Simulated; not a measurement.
**Single-point calculation, with input and output: ClF**

The run: single-point calculation of ClF (P6₃/mmc, 8 atoms in the cell). Method and program: DFT, PBE, plane waves, PAW, spin-polarised.

The structure was made by swapping elements on the sites of another compound; it need not be a known phase. Figures and captions count atoms from 1; the log counts them from 0 in places.

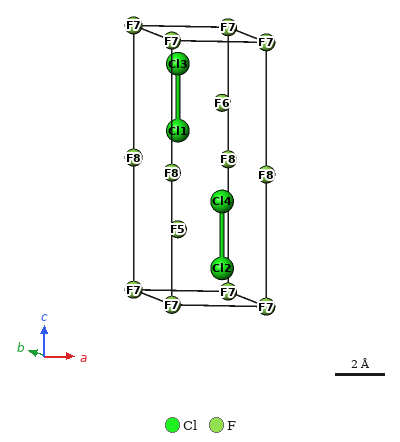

*The structure (ball-and-stick view of the cell of the calculation, seen slightly off an axis; atoms are numbered from 1 in the order of the input).*

**Input**
```yaml
crystal:
  lattice:
    - [3.8939700699, 0.0, 0.0]
    - [-1.946985035, 3.3722770021, 0.0]
    - [0.0, 0.0, 10.9921686287]
  atoms:
    - { symbol: Cl, position: [0.3333333333, 0.6666666667, 0.6233409301], spin: 1.24 }
    - { symbol: Cl, position: [0.6666666667, 0.3333333333, 0.1233409301], spin: 1.24 }
    - { symbol: Cl, position: [0.3333333333, 0.6666666667, 0.8766590699], spin: 1.24 }
    - { symbol: Cl, position: [0.6666666667, 0.3333333333, 0.3766590699], spin: 1.24 }
    - { symbol: F, position: [0.3333333333, 0.6666666667, 0.25], spin: 0.78 }
    - { symbol: F, position: [0.6666666667, 0.3333333333, 0.75], spin: 0.78 }
    - { symbol: F, position: [0.0, 0.0, 0.0], spin: 0.8 }
    - { symbol: F, position: [0.0, 0.0, 0.5], spin: 0.8 }
basis:
  ecutwfc: 420
kpoints:
  mp_grid: { grid: [12, 12, 4] }
hamiltonian:
  xc: pbe
scf:
  occupations: { method: gaussian, width: 0.025 }
output:
  forces: true
  eigenvalues: true
  stress: true
magnetization:
  spin_polarized: true
```

Run on 1 thread of Arm Neoverse V1, 112 GiB of memory available, shared host.

Command:
```bash
dft run input.yaml --threads 1 --pin off --max-ram 2560MiB --backend cpu --events-out ev --progress --plain --runs-dir out
```

**The program's output**
```
Engine: dft, aarch64-unknown-linux-gnu
Pseudopotentials: kind: paw
Pseudopotential: Cl, paw, valence charge 7, recommended cutoff 420 eV (normal), Cl.paw
Pseudopotential: F, paw, valence charge 7, recommended cutoff 420 eV (normal), F.paw
Functional definition: PBE
  parameter kappa = 0.804
  parameter beta = 0.06672455060314922
  exchange = pbe_x(kappa = kappa, mu = beta*pi^2/3)
  correlation = pbe_c(beta = beta)
Crystal: 8 atoms, lattice volume = 144.344 Å³
Basis set: ecut = 420 eV, 2869 PW (Γ), exchange–correlation on 54×54×150 points (8 copies of the dense FFT grid, shifted against one another)
Bands: 41, of which v1, the nominal top of the filled ones, is band 28 counted from 1 (27 counted from 0)
Symmetry: 24 space group operations
Space group: P63/mmc (ITA 194), of the structure as read, at distance tolerance 5.2e-5 Å
Magnetic group: BNS 194.263 (UNI 1493), of the structure as read, at distance tolerance 5.2e-5 Å
k-points: 57 of 576
Non-local potential: Cl, projectors of the file, l = 0: 2, l = 1: 2, l = 2: 2
Non-local potential: F, projectors of the file, l = 0: 2, l = 1: 2, l = 2: 1
PAW form: soft (Blöchl's): semilocal exchange-correlation on the pseudo side does not see the compensation charge
PAW one-centre angular grid: Cl, 110 points (default); XC on 64 Gauss nodes
PAW one-centre angular grid: F, 110 points (default); XC on 64 Gauss nodes
Starting moments: Σ|m| = 8.12 μB on 8 of 8 sites
Initial wavefunctions: pseudopotential atomic-orbital guess
Functional: x = pbe(κ = 0.804, μ = 0.2195149727645171), c = pbe(β = 0.06672455060314922)
SCF iter   1: F=—  HF=-7536.772865 eV  |F-HF|=—  |Δ(HF+E_count)|=         —  Δρ=4.70e-2 (↑1.44e-2 ↓4.70e-2)  dr2=4.66e0  dr2_m=4.43e-1  M=8.000 μB ∫|m|=8.008 μB  β_m=0.30  ethr=3.10e-3  ⟨swp⟩=10.2  Hψ=21963  notcnv=0
preconditioner: auto → Kerker (q_TF=auto, 2.330 Å⁻¹)  [metal: Δε(μ)=0.001 eV  Ē_g=14.519 eV  σ=0.025 eV  W_gap=0.01  n_scr=38 (ndim 8)  ℏωp=23.1 eV  f_vac=0.047  D(μ)=6.25/eV (n_scr^D=50)]
spin=Collinear: Kerker preconditioning applied to the charge; magnetization (m = ρ↑ − ρ↓) channel mixes plain (no charge-response kernel on spin).
SCF iter   2: F=—  HF=-7536.277250 eV  |F-HF|=—  |Δ(HF+E_count)|=   4.96e-1  Δρ=1.45e-2 (↑8.41e-3 ↓1.45e-2)  dr2=2.10e-1  dr2_m=1.37e-1  M=7.981 μB ∫|m|=7.998 μB  β_m=0.30  ethr=3.10e-3  ⟨swp⟩=2.3  Hψ=8464  notcnv=0  defer=535
spin-set hold released at iteration 2 (site moments show no strong build): the magnetisation degrees of freedom join the quasi-Newton model from the next iteration; the mixer history was kept
SCF iter   3: F=—  HF=-7536.334503 eV  |F-HF|=—  |Δ(HF+E_count)|=   5.73e-2  Δρ=7.44e-3 (↑5.89e-3 ↓7.44e-3)  dr2=3.11e-2  dr2_m=5.14e-2  M=8.000 μB ∫|m|=8.022 μB  β_m=0.12  ethr=3.75e-4  ⟨swp⟩=2.2  Hψ=5584  notcnv=0  defer=539
SCF iter   4: F=—  HF=-7536.373096 eV  |F-HF|=—  |Δ(HF+E_count)|=   3.86e-2  Δρ=4.99e-3 (↑4.15e-3 ↓4.99e-3)  dr2=1.49e-2  dr2_m=2.37e-2  M=8.000 μB ∫|m|=8.026 μB  β_m=0.16  ethr=5.55e-5  ⟨swp⟩=2.8  Hψ=7217  notcnv=0  defer=539
SCF iter   5: F=—  HF=-7536.410920 eV  |F-HF|=—  |Δ(HF+E_count)|=   3.78e-2  Δρ=2.37e-3 (↑1.49e-3 ↓2.37e-3)  dr2=6.51e-3  dr2_m=3.06e-3  M=8.000 μB ∫|m|=8.037 μB  β_m=0.57  ethr=2.66e-5  ⟨swp⟩=2.0  Hψ=8411  notcnv=0  defer=540
SCF iter   6: F=—  HF=-7536.416212 eV  |F-HF|=—  |Δ(HF+E_count)|=   5.29e-3  Δρ=7.85e-4 (↑4.35e-4 ↓7.85e-4)  dr2=9.66e-4  dr2_m=3.12e-4  M=8.000 μB ∫|m|=8.044 μB  β_m=0.65  ethr=1.16e-5  ⟨swp⟩=2.0  Hψ=7633  notcnv=0  defer=540
SCF iter   7: F=—  HF=-7536.416649 eV  |F-HF|=—  |Δ(HF+E_count)|=   4.36e-4  Δρ=4.17e-4 (↑1.14e-4 ↓4.17e-4)  dr2=2.00e-4  dr2_m=7.33e-5  M=8.000 μB ∫|m|=8.046 μB  β_m=0.83  ethr=1.73e-6  ⟨swp⟩=2.4  Hψ=7479  notcnv=0  defer=540
SCF iter   8: F=—  HF=-7536.416733 eV  |F-HF|=—  |Δ(HF+E_count)|=   8.43e-5  Δρ=8.38e-5 (↑2.33e-5 ↓8.38e-5)  dr2=1.41e-5  dr2_m=1.97e-6  M=8.000 μB ∫|m|=8.046 μB  β_m=0.88  ethr=3.56e-7  ⟨swp⟩=2.6  Hψ=7172  notcnv=0  defer=540
SCF iter   9: F=—  HF=-7536.416756 eV  |F-HF|=—  |Δ(HF+E_count)|=   2.28e-5  Δρ=4.43e-5 (↑1.09e-5 ↓4.43e-5)  dr2=4.96e-6  dr2_m=5.67e-7  M=8.000 μB ∫|m|=8.046 μB  β_m=0.94  ethr=2.51e-8  ⟨swp⟩=1.0  Hψ=4511  notcnv=0  defer=540
SCF iter  10: F=—  HF=-7536.416757 eV  |F-HF|=—  |Δ(HF+E_count)|=   8.34e-7  Δρ=9.72e-6 (↑4.10e-6 ↓9.72e-6)  dr2=2.88e-7  dr2_m=1.92e-8  M=8.000 μB ∫|m|=8.046 μB  β_m=0.97  ethr=8.87e-9  ⟨swp⟩=1.6  Hψ=4654  notcnv=0  defer=540
SCF iter  11: F=-7536.416757 eV  HF=-7536.416757 eV  |F-HF|=1.37e-9  |Δ(HF+E_count)|=   4.99e-9  Δρ=1.51e-6 (↑1.05e-6 ↓1.51e-6)  dr2=1.92e-8  dr2_m=3.08e-10  M=8.000 μB ∫|m|=8.046 μB  ethr=1.79e-10  ⟨swp⟩=9.8  Hψ=18687  notcnv=0
SCF 1 converged in 11 iterations: F = -7536.416757 eV  dr2 = 1.92e-8
  greatest PAW one-centre occupation: 0.942 electrons in one spin orbital (limit 2), on the F atom at site 6 (counted from 0), in its partial waves of l = 0
```

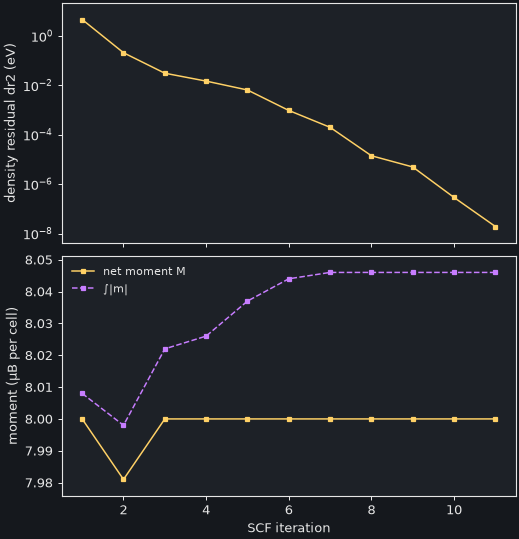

*Convergence of the self-consistent field: density residual dr2 and magnetic moment against the SCF iteration.*

The residual falls at every step. The net moment stays at 8.0 μB per cell.

```
SCF converged after 11 iterations
Magnetization: 8.0000 μB (32.0000 up, 24.0000 down)
Absolute magnetization: 8.0459 μB (∫|ρ↑−ρ↓|, with the PAW one-centre terms)
Spin contamination: 0.0121 ħ² per cell (⟨S²⟩ above its minimum at these occupations)
Per-site moments (μB) at R_I (Å): [(1.162723750166712, 1.0829586625819634), (1.1627237501667138, 1.0829586625819634), (1.1627237501667136, 1.0829586625819636), (1.1627237501667127, 1.0829586625819634), (0.6845700414176878, 1.090804460928553), (0.684570041417688, 1.0908044609285528), (0.7029234297737301, 1.0829586625819634), (0.7029234297737297, 1.0829586625819634)]
Free energy (F): -7536.416757 eV
Harris-Foulkes:  -7536.416757 eV  (|F-HF|=1.37e-9)
Internal energy: -7536.414946 eV  (E = F + TS)
E sigma→0 (E₀):  -7536.415851 eV
Entropy (-TS):   -0.001811 eV (-0.226 meV/atom)
Fermi energy:    0.856660 eV
--- Per-component energies (eV) ---
  E_band       = -312.932842
  E_kinetic    = 1437.059475
  E_local      = -3314.249787  (includes V_loc(G=0)·N_el)
  E_nonlocal   = 410.700778
  E_hartree    = 1136.639622
  E_xc         = -732.472597
  E_vxc        = -876.700149  (∫ρ·V_xc dr)
  E_paw        = -3431.724802  (= ΣΔE_a)
  E_vpaw       = -243.034438  (= ΣTr[D̂ρ^β])
  E_aug_tail   = 0.008327  (compensation charges beyond the density's cutoff)
  E_ewald      = -3042.375963
  E_smearing   = -0.001811  (= −TS)
  E_closure    = 0.000000  (closes the sum)
  Σ components = -7536.416757   (vs F -7536.416757, Δ=0.00e0)
--- Forces (eV/Å), atoms counted from 1 ---
  atom   1  Cl    -0.00000000     0.00000000    -0.01280595
  atom   2  Cl    -0.00000000    -0.00000000    -0.01280595
  atom   3  Cl    -0.00000000     0.00000000     0.01280595
  atom   4  Cl    -0.00000000    -0.00000000     0.01280595
  atom   5  F      0.00000000    -0.00000000     0.00000000
  atom   6  F     -0.00000000     0.00000000     0.00000000
  atom   7  F      0.00000000     0.00000000    -0.00000000
  atom   8  F     -0.00000000     0.00000000     0.00000000
  max |Σ_I F_I| component: 5.78e-18 eV/Å
--- Stress (GPa, compression-positive) ---
       -0.018631       0.000000       0.000000
       -0.000000      -0.018631       0.000000
        0.000000       0.000000      -0.018627
  P = ⅓ Tr σ = -0.0186 GPa (-0.186 kbar)
--- Band table (eV; the first three rows and the last of 114) ---
  k-point 0 ↑: bands = ["-20.6479", "-20.6133", "-20.4389", "-20.4045", "-13.9368", "-13.8507", "-13.5242", "-13.4060", "-2.8333", "-2.5250", "-2.5250", "-2.3707", "-2.2990", "-2.2990", "-2.2814", "-2.2814", "-1.9040", "-1.9040", "-1.7950", "-1.7647", "-1.7268", "-1.3054", "-0.8278", "-0.8278", "-0.5607", "-0.5607", "-0.4508", "-0.0802", "-0.0802", "0.0003", "0.0003", "0.6618", "9.8615", "10.2724", "11.8434", "12.1154", "12.2333", "12.2333", "12.7570", "13.2553", "13.3535"]
  k-point 1 ↑: bands = ["-20.6434", "-20.6192", "-20.4331", "-20.4089", "-13.9267", "-13.8667", "-13.5035", "-13.4209", "-2.7698", "-2.5097", "-2.5097", "-2.4409", "-2.3903", "-2.3903", "-2.1713", "-2.1713", "-1.9458", "-1.9458", "-1.7828", "-1.7458", "-1.7224", "-1.4485", "-0.7871", "-0.7871", "-0.6001", "-0.6001", "-0.2133", "-0.0647", "-0.0647", "-0.0088", "-0.0088", "0.5356", "9.9627", "10.2722", "11.6300", "11.7745", "12.3394", "12.3394", "13.0575", "13.0575", "13.2699"]
  k-point 2 ↑: bands = ["-20.6320", "-20.6320", "-20.4203", "-20.4203", "-13.8995", "-13.8995", "-13.4595", "-13.4595", "-2.6092", "-2.6092", "-2.4642", "-2.4642", "-2.4642", "-2.4642", "-2.0480", "-2.0480", "-2.0480", "-2.0480", "-1.7591", "-1.7591", "-1.6301", "-1.6301", "-0.6930", "-0.6930", "-0.6930", "-0.6930", "-0.0338", "-0.0338", "-0.0338", "-0.0338", "0.2021", "0.2021", "10.1721", "10.1721", "11.5058", "11.5058", "12.6382", "12.6382", "12.6382", "12.6382", "13.9835"]
  k-point 56 ↓: bands = ["-19.2790", "-19.2790", "-19.1462", "-19.1462", "-12.5402", "-12.5402", "-11.8762", "-11.8762", "-2.6643", "-2.6643", "-2.3193", "-2.3193", "-1.8295", "-1.8295", "-1.5352", "-1.5352", "-1.1269", "-1.1269", "-0.4615", "-0.4615", "0.5659", "0.5659", "0.6132", "0.6132", "0.8263", "0.8263", "1.7724", "1.7724", "1.7766", "1.7766", "1.7833", "1.7833", "11.8229", "11.8229", "12.7711", "12.7711", "12.7962", "12.7962", "14.4228", "14.4228", "14.4536"]
```

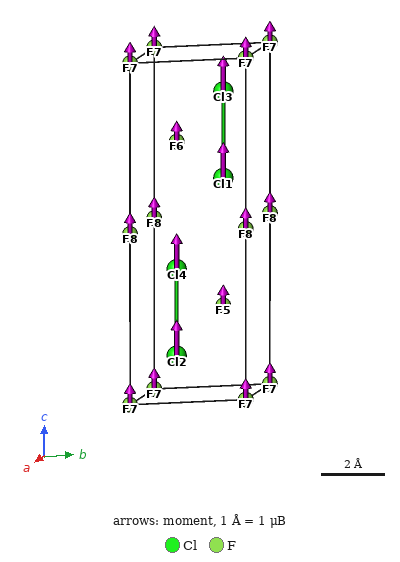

*Magnetic moments of the sites as pink arrows (ball-and-stick view of the cell of the calculation, seen slightly off an axis; atoms are numbered from 1 in the order of the input); small moments hardly show. The run is collinear, so the axis drawn is arbitrary.*

Site moments: all 4 Cl atoms (1.16 μB); F7, F8 (0.70 μB); F5, F6 (0.68 μB). They are counted near the atoms and needn't add up to the moment of the cell.

**Results in brief**

```tsv
quantity	value
outcome	converged
space group (tolerance 0.01 Å)	P6₃/mmc (194)
electrons treated	56
free energy	−7536.4168 eV
Fermi energy	0.857 eV
gap on the k-point mesh	none (metallic)
net moment of the cell	8.00 μB
integrated absolute moment	8.05 μB
pressure	−0.02 GPa
largest force (length of the vector)	0.013 eV/Å
wall time	46 s
peak memory	0.67 GiB
```

**Notes**

Settings chosen away from the usual ones: scf.occupations.width set to 0.025 (from 0.1).
